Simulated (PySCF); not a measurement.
**CH8AsGaS: NMR shifts at several levels of theory**

How much do the NMR shifts of CH8AsGaS (`[H][As@OH24+]([H])([H])[GaH2-][S]C`) depend on the level of theory, and what does each level cost?

The runs use PySCF 2.14.0, with density-fitted response routines of our own; the level of theory stands in each step. All values are computed, except where a source is named. Atoms are numbered from 0 throughout.

## 1. The starting structure

12 atoms, charge 0, multiplicity 1; geometry from: GFN2-xTB. The atoms were then displaced at random by about 0.01 Å, so the start is not that level's minimum.

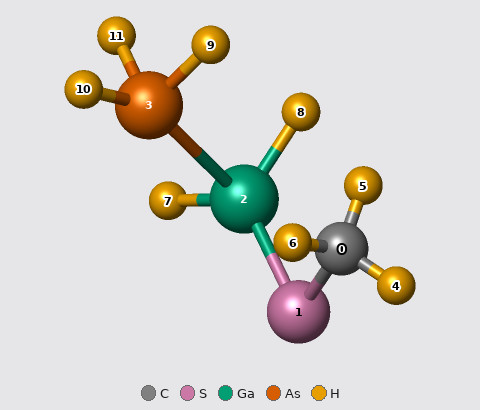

As it starts; carbon grey, sulfur pink, gallium teal, arsenic orange, hydrogen amber, atoms numbered; sticks join atoms by distance.

## 2. Optimising the geometry at PBE0-D3(BJ)/def2-SVP

The job: settings as JSON, then the geometry in Å.

```
{"job": {"xc": "PBE0", "basis": "def2-SVP", "d3": "d3bj", "grid": 1, "shake": 0.01, "kind": "geom"}, "charge": 0, "multiplicity": 1}
C     -1.999520     0.338540     0.364090
S     -1.921550    -1.388200    -0.213790
Ga     0.179250    -1.655800     0.392920
As     1.591640     0.642540    -0.673900
H     -3.062780     0.552300     0.588260
H     -1.401900     0.521050     1.244380
H     -1.687360     1.022090    -0.446570
H      1.182800    -2.723850    -0.195380
H      0.618440    -0.949730     1.778130
H      1.501930     1.740370     0.346530
H      2.102410     1.584470    -1.683690
H      2.936320     0.287970    -0.215850
```

Run with:

```console
$ OMP_NUM_THREADS=1 python probes_run.py task.json out
```

This one command runs all jobs of the session in turn.

Standard output:

```text
step   0  E = -4600.44523739  max force = 0.020972
step   1  E = -4600.45168180  max force = 0.007066
step   2  E = -4600.45242349  max force = 0.002203
step   3  E = -4600.45325356  max force = 0.003017
step   4  E = -4600.45415253  max force = 0.004680
step   5  E = -4600.45511221  max force = 0.003397
step   6  E = -4600.45629586  max force = 0.004993
step   7  E = -4600.45751662  max force = 0.003764
step   8  E = -4600.45783644  max force = 0.003745
step   9  E = -4600.45840800  max force = 0.002030
step  10  E = -4600.45851784  max force = 0.000843
step  11  E = -4600.45856290  max force = 0.000555
step  12  E = -4600.45858571  max force = 0.000267
step  13  E = -4600.45860593  max force = 0.000270
step  14  E = -4600.45862061  max force = 0.000407
optimisation converged
```

Wall time 1.9 min (1 thread of Arm Neoverse V2, shared host); peak memory 0.55 GiB.

Step by step:

| step | energy from step 0 (eV) | largest force component (eV/Å) |
| --- | --- | --- |
| 0 | 0.0000 | 1.0784 |
| 1 | -0.1754 | 0.3633 |
| 2 | -0.1955 | 0.1133 |
| 3 | -0.2181 | 0.1551 |
| 4 | -0.2426 | 0.2407 |
| 5 | -0.2687 | 0.1747 |
| 6 | -0.3009 | 0.2568 |
| 7 | -0.3341 | 0.1936 |
| 8 | -0.3428 | 0.1926 |
| 9 | -0.3584 | 0.1044 |
| 10 | -0.3614 | 0.0433 |
| 11 | -0.3626 | 0.0285 |
| 12 | -0.3632 | 0.0137 |
| 13 | -0.3638 | 0.0139 |
| 14 | -0.3642 | 0.0209 |

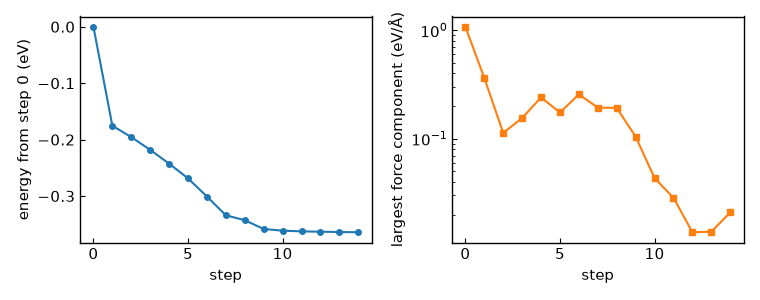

Energy and largest force along the relaxation.

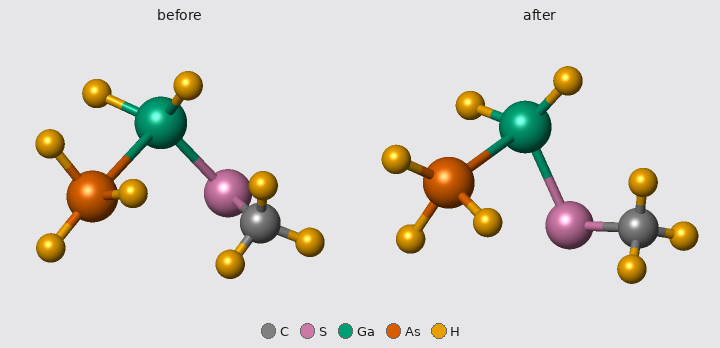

The geometry before (left) and after (right).

Close pairs (by a distance rule), those that changed most:

| bond | before (Å) | after (Å) | change (Å) |
| --- | --- | --- | --- |
| Ga2–As3 | 2.901 | 2.696 | -0.205 |
| As3–H11 | 1.464 | 1.521 | +0.057 |
| Ga2–H8 | 1.616 | 1.570 | -0.045 |
| S1–Ga2 | 2.203 | 2.243 | +0.040 |
| As3–H10 | 1.472 | 1.510 | +0.038 |
| C0–H5 | 1.080 | 1.099 | +0.020 |
| Ga2–H7 | 1.579 | 1.566 | -0.013 |
| As3–H9 | 1.502 | 1.511 | +0.010 |

The next job starts from the end point, and lists it.

| at the end point | value |
| --- | --- |
| point group (found at 0.08 Å tolerance) | C1 |
| rotational constants (GHz, main isotopes) | 2.647, 1.104, 0.873 |
| dipole moment (D) | 3.41 |

## 3. Shielding tensors: PBE0/6-31G*

The job: settings as JSON, then the geometry in Å.

```
{"job": {"kind": "nmr", "xc": "PBE0", "basis": "6-31G*", "pop": true}, "charge": 0, "multiplicity": 1}
C     -2.087847     0.624742     0.654983
S     -1.449953    -0.560450    -0.576861
Ga     0.278082    -1.503049     0.499114
As     1.895894     0.421550    -0.472947
H     -3.145898     0.401431     0.852296
H     -1.536342     0.564158     1.603702
H     -2.014084     1.648613     0.261440
H      0.915163    -2.730674    -0.235009
H      0.360594    -1.182881     2.034127
H      1.364863     1.809599    -0.197371
H      1.791574     0.484590    -1.978137
H      3.373799     0.766871    -0.369234
```

With the program's defaults for keys left out, this is: GIAO PBE0/6-31G* NMR shielding, non-relativistic, gas phase.

Standard output:

```text
coarse grid: 46024 points
cycle   1  E = -4600.4866181033  dE = -1.223e+00  |g| = 5.203e-01  |ddm| = 3.110e+00
cycle   2  E = -4600.4659866254  dE =  2.063e-02  |g| = 6.517e-01  |ddm| = 1.065e+00
cycle   3  E = -4600.5302736393  dE = -6.429e-02  |g| = 4.540e-02  |ddm| = 6.296e-01
cycle   4  E = -4600.5308481092  dE = -5.745e-04  |g| = 1.143e-02  |ddm| = 8.181e-02
cycle   5  E = -4600.5308936150  dE = -4.551e-05  |g| = 2.736e-03  |ddm| = 2.293e-02
cycle   6  E = -4600.5308960719  dE = -2.457e-06  |g| = 5.446e-04  |ddm| = 4.769e-03
final grid: 92296 points
cycle   7  E = -4600.5308751355  dE = -3.375e-08  |g| = 5.662e-04  |ddm| = 1.512e-03
cycle   8  E = -4600.5308751292  dE =  6.291e-09  |g| = 6.059e-04  |ddm| = 1.138e-03
cycle   9  E = -4600.5308751831  dE = -5.387e-08  |g| = 2.497e-05  |ddm| = 5.944e-04
cycle  10  E = -4600.5308751833  dE = -2.110e-10  |g| = 4.686e-06  |ddm| = 4.458e-05
converged SCF energy = -4600.5308751833

GIAO shielding tensors (ppm)
atom      isotropic    diamagn.    paramagn.     s11        s22        s33       span
  0 C      176.809     251.085     -74.276    158.834    171.432    200.162     41.327
  1 S      709.633    1057.115    -347.482    655.377    676.922    796.601    141.224
  2 Ga    1621.740    2642.085   -1020.345   1513.275   1624.230   1727.716    214.440
  3 As    1899.222    2878.508    -979.286   1863.906   1898.707   1935.054     71.148
  4 H       29.798      29.183       0.615     23.909     26.882     38.604     14.695
  5 H       30.074      31.042      -0.968     24.123     30.181     35.920     11.797
  6 H       29.934      30.768      -0.834     24.343     27.691     37.767     13.424
  7 H       26.525      28.051      -1.526     19.551     21.877     38.148     18.597
  8 H       26.587      28.813      -2.226     20.520     22.212     37.030     16.510
  9 H       28.695      29.995      -1.300     21.664     24.614     39.806     18.142
 10 H       28.604      28.968      -0.364     21.766     23.890     40.154     18.388
 11 H       28.106      27.882       0.224     21.091     21.318     41.909     20.818
```

Run time: 10 s. Hardware: 1 thread of Arm Neoverse V2, shared host; peak memory 0.77 GiB.

The references, computed at this level on geometries of the same kind, shield at (ppm): 1H TMS 31.96, 13C TMS 194.1, 33S CS2 546, 75As AsH3 2003, 71Ga GaH4- 1880. Their shielding less the atom's gives the shift. The references are single molecules in the gas phase. Shifts against hydride references such as AlH4− lie on their own scale. Atoms listed in one row are averaged.

| atoms | environment | σ (ppm) | δ (ppm) |
| --- | --- | --- | --- |
| C0 | methyl carbon bonded to S | 176.8 | 17.3 |
| H7, H8 | hydrogen on a Ga bonded to As, S | 26.56 | 5.41 |
| H9, H10, H11 | hydrogen on an arsenic bonded to Ga | 28.47 | 3.49 |
| H4, H5, H6 | hydrogen on a methyl carbon bonded to S | 29.94 | 2.03 |
| S1 | sulfur bonded to C, Ga | 710 | -164 |
| Ga2 | Ga bonded to As, S, 2 H | 1622 | 258 |
| As3 | arsenic bonded to Ga, 3 H | 1899 | 104 |

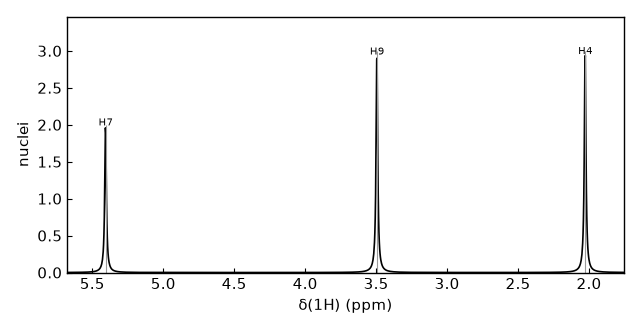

1H lines at the computed shifts, without couplings. Lines are broadened to a width of 0.01 ppm (Lorentzian).

The run also stored atomic charges by several schemes (e):

| atoms | Mulliken | IAO | Hirshfeld | ESP fit |
| --- | --- | --- | --- | --- |
| C0 | -0.69 | -0.49 | -0.10 | -0.16 |
| S1 | -0.05 | -0.21 | -0.20 | -0.35 |
| Ga2 | -0.20 | 0.21 | 0.20 | 0.29 |
| As3 | -0.06 | 0.27 | 0.19 | 0.08 |

Mulliken charges:

| atom | value (e) |
| --- | --- |
| C0 | -0.69 |
| S1 | -0.05 |
| Ga2 | -0.20 |
| As3 | -0.06 |
| H4 | 0.21 |
| H5 | 0.22 |
| H6 | 0.20 |
| H7 | 0.06 |
| H8 | 0.04 |
| H9 | 0.09 |
| H10 | 0.10 |
| H11 | 0.07 |

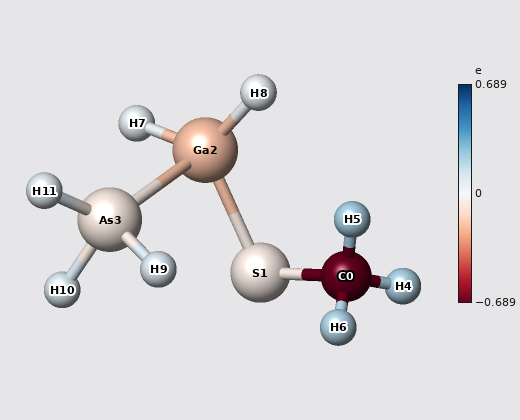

Mulliken charges, as colours on the atoms.

Mayer bond orders: C0–S1 0.98, S1–Ga2 1.04, Ga2–As3 0.39.

## 4. NMR shieldings: PBE0/def2-SVP

Settings changed since step 3:

```diff
@@ -1,2 +1,2 @@
-{"job": {"kind": "nmr", "xc": "PBE0", "basis": "6-31G*", "pop": true}, "charge": 0, "multiplicity": 1}
+{"job": {"kind": "nmr", "xc": "PBE0", "basis": "def2-SVP", "pop": true}, "charge": 0, "multiplicity": 1}
 C     -2.087847     0.624742     0.654983
```

Level: GIAO PBE0/def2-SVP NMR shielding, non-relativistic, gas phase.

Standard output:

```text
coarse grid: 46024 points
cycle   1  E = -4600.4065892828  dE = -1.268e+00  |g| = 5.042e-01  |ddm| = 3.233e+00
cycle   2  E = -4600.3871551202  dE =  1.943e-02  |g| = 6.170e-01  |ddm| = 1.077e+00
cycle   3  E = -4600.4477819910  dE = -6.063e-02  |g| = 4.703e-02  |ddm| = 6.466e-01
cycle   4  E = -4600.4484212262  dE = -6.392e-04  |g| = 1.185e-02  |ddm| = 7.622e-02
cycle   5  E = -4600.4484685400  dE = -4.731e-05  |g| = 2.781e-03  |ddm| = 2.083e-02
cycle   6  E = -4600.4484708343  dE = -2.294e-06  |g| = 6.796e-04  |ddm| = 3.962e-03
final grid: 92296 points
cycle   7  E = -4600.4484344228  dE =  1.725e-08  |g| = 8.212e-04  |ddm| = 1.785e-03
cycle   8  E = -4600.4484343197  dE =  1.031e-07  |g| = 1.039e-03  |ddm| = 1.572e-03
cycle   9  E = -4600.4484345811  dE = -2.614e-07  |g| = 5.191e-05  |ddm| = 9.005e-04
cycle  10  E = -4600.4484345818  dE = -7.167e-10  |g| = 9.071e-06  |ddm| = 7.326e-05
converged SCF energy = -4600.4484345818

GIAO shielding tensors (ppm)
atom      isotropic    diamagn.    paramagn.     s11        s22        s33       span
  0 C      176.786     245.585     -68.799    158.257    171.405    200.695     42.438
  1 S      721.274    1056.979    -335.704    674.913    691.283    797.628    122.715
  2 Ga    1568.586    2637.968   -1069.382   1473.612   1565.489   1666.656    193.043
  3 As    1908.124    2877.105    -968.982   1871.780   1918.995   1933.596     61.816
  4 H       29.300      28.389       0.911     23.296     26.326     38.277     14.981
  5 H       29.623      30.753      -1.130     23.753     29.360     35.756     12.003
  6 H       29.463      30.423      -0.960     23.850     27.063     37.477     13.627
  7 H       26.197      27.940      -1.743     19.377     21.732     37.480     18.102
  8 H       26.296      28.761      -2.465     20.288     22.154     36.445     16.157
  9 H       28.167      30.093      -1.926     21.284     24.010     39.207     17.923
 10 H       28.116      29.041      -0.926     21.393     23.326     39.629     18.236
 11 H       27.483      27.698      -0.216     20.371     20.689     41.389     21.017
```

Run time: 11 s. Hardware: 1 thread of Arm Neoverse V2, shared host; peak memory 0.87 GiB.

This run: δ C0 16.9, S1 -154, Ga2 251, As3 80, H7 5.10, H9 3.42 ppm (means over like atoms).

## 5. Nuclear shieldings: PBE0/def2-TZVP

Settings changed since step 4:

```diff
@@ -1,2 +1,2 @@
-{"job": {"kind": "nmr", "xc": "PBE0", "basis": "def2-SVP", "pop": true}, "charge": 0, "multiplicity": 1}
+{"job": {"kind": "nmr", "xc": "PBE0", "basis": "def2-TZVP", "pop": true}, "charge": 0, "multiplicity": 1}
 C     -2.087847     0.624742     0.654983
```

Method: GIAO PBE0/def2-TZVP NMR shielding, non-relativistic, gas phase.

Standard output:

```text
coarse grid: 46024 points
cycle   1  E = -4601.0848685333  dE = -1.209e+00  |g| = 8.293e-01  |ddm| = 2.530e+00
cycle   2  E = -4601.0377956548  dE =  4.707e-02  |g| = 1.060e+00  |ddm| = 1.027e+00
cycle   3  E = -4601.1530806589  dE = -1.153e-01  |g| = 8.089e-02  |ddm| = 6.316e-01
cycle   4  E = -4601.1543086794  dE = -1.228e-03  |g| = 2.186e-02  |ddm| = 7.961e-02
cycle   5  E = -4601.1544246154  dE = -1.159e-04  |g| = 4.572e-03  |ddm| = 2.312e-02
cycle   6  E = -4601.1544302159  dE = -5.601e-06  |g| = 1.258e-03  |ddm| = 4.539e-03
final grid: 92296 points
cycle   7  E = -4601.1543977277  dE =  1.333e-07  |g| = 1.548e-03  |ddm| = 2.432e-03
cycle   8  E = -4601.1543972568  dE =  4.709e-07  |g| = 2.074e-03  |ddm| = 2.184e-03
cycle   9  E = -4601.1543983075  dE = -1.051e-06  |g| = 1.231e-04  |ddm| = 1.271e-03
cycle  10  E = -4601.1543983119  dE = -4.389e-09  |g| = 1.953e-05  |ddm| = 1.180e-04
cycle  11  E = -4601.1543983119  dE = -3.274e-11  |g| = 3.569e-06  |ddm| = 1.127e-05
converged SCF energy = -4601.1543983119

GIAO shielding tensors (ppm)
atom      isotropic    diamagn.    paramagn.     s11        s22        s33       span
  0 C      169.123     244.623     -75.500    150.112    162.921    194.336     44.223
  1 S      656.960    1056.754    -399.794    592.543    617.199    761.139    168.596
  2 Ga    1484.277    2641.196   -1156.919   1392.846   1481.582   1578.404    185.558
  3 As    1818.719    2877.770   -1059.051   1785.956   1818.681   1851.519     65.563
  4 H       29.224      28.292       0.932     23.250     26.460     37.962     14.711
  5 H       29.492      30.011      -0.520     23.929     29.197     35.348     11.420
  6 H       29.352      30.054      -0.702     23.802     27.087     37.166     13.364
  7 H       26.237      27.995      -1.758     19.659     21.792     37.258     17.599
  8 H       26.278      28.450      -2.171     20.432     22.187     36.215     15.783
  9 H       28.060      29.647      -1.587     21.271     24.030     38.878     17.607
 10 H       28.058      28.864      -0.806     21.396     23.421     39.357     17.960
 11 H       27.427      27.695      -0.268     20.325     20.661     41.295     20.970
```

It took 24 s on 1 thread of Arm Neoverse V2, shared host; peak memory 1.1 GiB.

This run: δ C0 17.5, S1 -165, Ga2 262, As3 116, H7 5.22, H9 3.63 ppm (means over like atoms).

## 6. Nuclear shieldings: PBE0/cc-pVDZ

Settings changed since step 5:

```diff
@@ -1,2 +1,2 @@
-{"job": {"kind": "nmr", "xc": "PBE0", "basis": "def2-TZVP", "pop": true}, "charge": 0, "multiplicity": 1}
+{"job": {"kind": "nmr", "xc": "PBE0", "basis": "cc-pVDZ", "pop": true}, "charge": 0, "multiplicity": 1}
 C     -2.087847     0.624742     0.654983
```

Method: GIAO PBE0/cc-pVDZ NMR shielding, non-relativistic, gas phase.

Standard output:

```text
coarse grid: 46024 points
cycle   1  E = -4601.0352459056  dE = -1.179e+00  |g| = 2.910e-01  |ddm| = 5.968e+00
cycle   2  E = -4601.0299216946  dE =  5.324e-03  |g| = 3.182e-01  |ddm| = 1.624e+00
cycle   3  E = -4601.0635893563  dE = -3.367e-02  |g| = 4.388e-02  |ddm| = 9.102e-01
cycle   4  E = -4601.0642869779  dE = -6.976e-04  |g| = 8.677e-03  |ddm| = 1.273e-01
cycle   5  E = -4601.0643129461  dE = -2.597e-05  |g| = 2.297e-03  |ddm| = 2.222e-02
cycle   6  E = -4601.0643145218  dE = -1.576e-06  |g| = 5.278e-04  |ddm| = 7.928e-03
final grid: 92296 points
cycle   7  E = -4601.0642774669  dE = -1.006e-08  |g| = 5.674e-04  |ddm| = 3.605e-03
cycle   8  E = -4601.0642774364  dE =  3.050e-08  |g| = 6.505e-04  |ddm| = 3.206e-03
cycle   9  E = -4601.0642775705  dE = -1.340e-07  |g| = 6.383e-05  |ddm| = 1.591e-03
cycle  10  E = -4601.0642775716  dE = -1.120e-09  |g| = 4.729e-06  |ddm| = 1.289e-04
cycle  11  E = -4601.0642775716  dE = -9.095e-12  |g| = 1.161e-06  |ddm| = 1.242e-05
converged SCF energy = -4601.0642775716

GIAO shielding tensors (ppm)
atom      isotropic    diamagn.    paramagn.     s11        s22        s33       span
  0 C      178.638     246.152     -67.514    159.951    172.657    203.306     43.355
  1 S      709.916    1058.428    -348.511    659.148    677.761    792.840    133.693
  2 Ga    1647.798    2638.808    -991.010   1581.132   1631.337   1730.924    149.792
  3 As    1929.837    2875.315    -945.478   1901.156   1931.267   1957.087     55.930
  4 H       29.145      28.353       0.792     23.190     26.204     38.041     14.851
  5 H       29.453      30.953      -1.500     23.735     29.205     35.419     11.684
  6 H       29.299      30.498      -1.199     23.734     26.924     37.238     13.504
  7 H       26.117      28.081      -1.963     19.289     21.548     37.515     18.226
  8 H       26.198      28.804      -2.606     20.142     21.949     36.502     16.360
  9 H       28.166      29.793      -1.628     21.259     23.987     39.252     17.993
 10 H       28.119      28.850      -0.731     21.384     23.313     39.659     18.275
 11 H       27.476      27.671      -0.195     20.340     20.644     41.444     21.104
```

Wall time 13 s (1 thread of Arm Neoverse V2, shared host); peak memory 0.8 GiB.

Key values: δ C0 18.1, S1 -161, Ga2 245, As3 90, H7 5.13, H9 3.37 ppm (means over like atoms).

## 7. Shielding tensors: PBE0/cc-pVTZ

Settings changed since step 6:

```diff
@@ -1,2 +1,2 @@
-{"job": {"kind": "nmr", "xc": "PBE0", "basis": "cc-pVDZ", "pop": true}, "charge": 0, "multiplicity": 1}
+{"job": {"kind": "nmr", "xc": "PBE0", "basis": "cc-pVTZ", "pop": true}, "charge": 0, "multiplicity": 1}
 C     -2.087847     0.624742     0.654983
```

Method: GIAO PBE0/cc-pVTZ NMR shielding, non-relativistic, gas phase.

Standard output:

```text
coarse grid: 46024 points
cycle   1  E = -4601.1883593664  dE = -1.201e+00  |g| = 5.376e-01  |ddm| = 7.889e+00
cycle   2  E = -4601.1704415530  dE =  1.792e-02  |g| = 5.928e-01  |ddm| = 5.089e+00
cycle   3  E = -4601.2353871678  dE = -6.495e-02  |g| = 7.366e-02  |ddm| = 3.317e+00
cycle   4  E = -4601.2370073319  dE = -1.620e-03  |g| = 1.722e-02  |ddm| = 2.518e-01
cycle   5  E = -4601.2371030453  dE = -9.571e-05  |g| = 3.835e-03  |ddm| = 4.883e-02
cycle   6  E = -4601.2371059815  dE = -2.936e-06  |g| = 9.910e-04  |ddm| = 1.526e-02
final grid: 92296 points
cycle   7  E = -4601.2370303550  dE =  5.478e-08  |g| = 1.204e-03  |ddm| = 7.500e-03
cycle   8  E = -4601.2370300896  dE =  2.654e-07  |g| = 1.578e-03  |ddm| = 7.195e-03
cycle   9  E = -4601.2370306859  dE = -5.963e-07  |g| = 9.879e-05  |ddm| = 3.915e-03
cycle  10  E = -4601.2370306881  dE = -2.212e-09  |g| = 1.250e-05  |ddm| = 2.503e-04
cycle  11  E = -4601.2370306881  dE = -3.183e-11  |g| = 3.470e-06  |ddm| = 7.557e-05
converged SCF energy = -4601.2370306881

GIAO shielding tensors (ppm)
atom      isotropic    diamagn.    paramagn.     s11        s22        s33       span
  0 C      169.404     242.509     -73.104    150.361    163.404    194.448     44.087
  1 S      684.977    1057.034    -372.058    628.202    650.346    776.381    148.178
  2 Ga    1544.759    2637.205   -1092.446   1457.747   1543.056   1633.475    175.728
  3 As    1851.305    2875.718   -1024.413   1820.092   1849.888   1883.936     63.843
  4 H       28.999      28.594       0.405     22.953     26.203     37.841     14.888
  5 H       29.223      30.411      -1.188     23.560     28.962     35.146     11.586
  6 H       29.118      30.122      -1.004     23.482     26.851     37.021     13.539
  7 H       26.175      27.727      -1.552     19.579     21.693     37.252     17.673
  8 H       26.228      28.406      -2.178     20.362     22.101     36.221     15.859
  9 H       27.983      29.749      -1.766     21.160     23.959     38.828     17.668
 10 H       27.968      28.879      -0.911     21.284     23.311     39.309     18.025
 11 H       27.336      27.816      -0.480     20.223     20.567     41.218     20.995
```

It took 36 s on 1 thread of Arm Neoverse V2, shared host; peak memory 1.1 GiB.

Key values: δ C0 17.9, S1 -160, Ga2 257, As3 116, H7 5.09, H9 3.53 ppm (means over like atoms).

## 8. Shielding tensors: PBE0/aug-cc-pVDZ

Settings changed since step 7:

```diff
@@ -1,2 +1,2 @@
-{"job": {"kind": "nmr", "xc": "PBE0", "basis": "cc-pVTZ", "pop": true}, "charge": 0, "multiplicity": 1}
+{"job": {"kind": "nmr", "xc": "PBE0", "basis": "aug-cc-pVDZ", "pop": true}, "charge": 0, "multiplicity": 1}
 C     -2.087847     0.624742     0.654983
```

Method: GIAO PBE0/aug-cc-pVDZ NMR shielding, non-relativistic, gas phase.

Standard output:

```text
coarse grid: 46024 points
cycle   1  E = -4601.0419374245  dE = -1.177e+00  |g| = 3.038e-01  |ddm| = 6.611e+00
cycle   2  E = -4601.0342520650  dE =  7.685e-03  |g| = 3.376e-01  |ddm| = 1.837e+00
cycle   3  E = -4601.0712485437  dE = -3.700e-02  |g| = 4.906e-02  |ddm| = 9.545e-01
cycle   4  E = -4601.0721006090  dE = -8.521e-04  |g| = 9.714e-03  |ddm| = 1.540e-01
cycle   5  E = -4601.0721328677  dE = -3.226e-05  |g| = 2.573e-03  |ddm| = 2.824e-02
cycle   6  E = -4601.0721348123  dE = -1.945e-06  |g| = 6.413e-04  |ddm| = 8.856e-03
final grid: 92296 points
cycle   7  E = -4601.0720972297  dE = -3.669e-08  |g| = 6.651e-04  |ddm| = 7.563e-03
cycle   8  E = -4601.0720972077  dE =  2.196e-08  |g| = 7.083e-04  |ddm| = 4.009e-03
cycle   9  E = -4601.0720973770  dE = -1.693e-07  |g| = 3.355e-05  |ddm| = 2.025e-03
cycle  10  E = -4601.0720973773  dE = -3.374e-10  |g| = 7.866e-06  |ddm| = 7.844e-05
converged SCF energy = -4601.0720973773

GIAO shielding tensors (ppm)
atom      isotropic    diamagn.    paramagn.     s11        s22        s33       span
  0 C      176.834     213.015     -36.181    157.333    170.223    202.948     45.615
  1 S      704.505    1050.449    -345.944    654.854    677.514    781.145    126.291
  2 Ga    1637.635    2638.983   -1001.348   1562.998   1634.140   1715.768    152.770
  3 As    1924.246    2883.590    -959.344   1879.875   1931.291   1961.573     81.698
  4 H       29.014      33.121      -4.107     23.043     26.195     37.803     14.759
  5 H       29.357      30.366      -1.009     23.796     28.995     35.281     11.485
  6 H       29.134      30.125      -0.992     23.557     26.804     37.041     13.484
  7 H       26.094      27.023      -0.929     19.463     21.507     37.314     17.851
  8 H       26.131      27.724      -1.593     20.223     21.871     36.299     16.076
  9 H       27.949      28.342      -0.393     21.060     23.961     38.827     17.768
 10 H       27.964      27.481       0.483     21.183     23.384     39.324     18.141
 11 H       27.312      26.295       1.017     20.156     20.521     41.258     21.101
```

Wall time 22 s (1 thread of Arm Neoverse V2, shared host); peak memory 0.95 GiB.

In short: δ C0 18.3, S1 -147, Ga2 237, As3 88, H7 5.28, H9 3.65 ppm (means over like atoms).

[end of part 1 of 2]
